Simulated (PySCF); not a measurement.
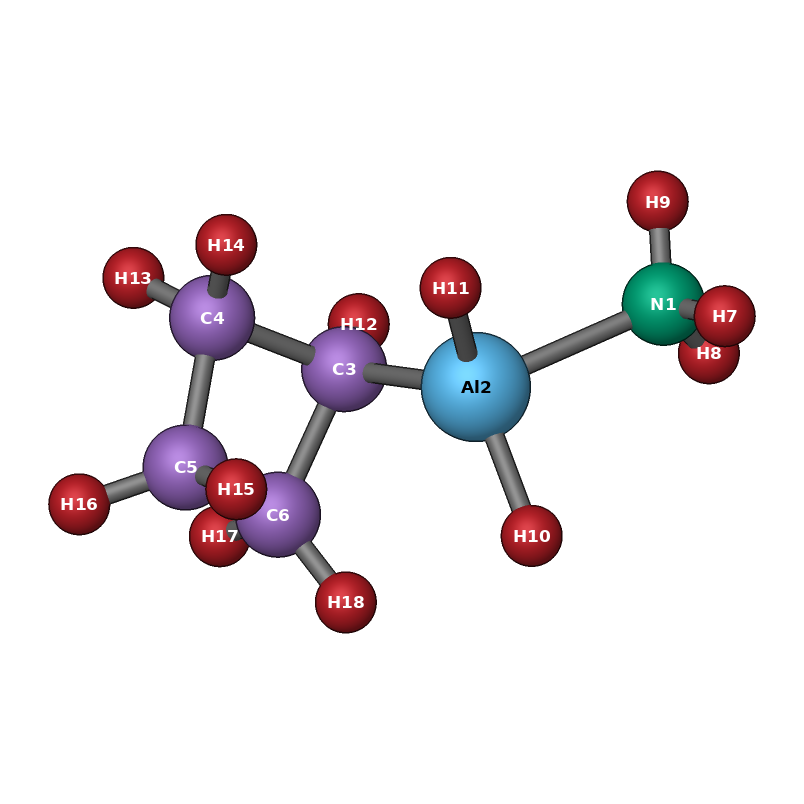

The computed structure is the end point of a GFN2-xTB optimisation. No frequency run is at hand to confirm it as a minimum. Properties computed with GIAO PBE0/pcSseg-1 NMR shielding, non-relativistic, gas phase (PySCF 2.14.0). Principal shieldings σ11 ≤ σ22 ≤ σ33, span Ω = σ33 − σ11, skew κ = 3(σiso − σ22)/Ω.

Give the shielding tensors of the Al atoms.

| atom | σ11 | σ22 | σ33 | σiso | Ω | κ |
| --- | --- | --- | --- | --- | --- | --- |
| Al2 | 344.5 | 405.3 | 446.7 | 398.8 | 102.1 | −0.19 |

Shieldings and span in ppm.

The geometry is semi-empirical. Around Al such bond lengths and angles can be off by a tenth of an ångström or more and by several degrees, and values that hang on the shape move with them.

Timing: the PBE0/pcSseg-1 NMR shielding run behind this (18 atoms in its input) took 36 s of wall time on one thread (processor not recorded).
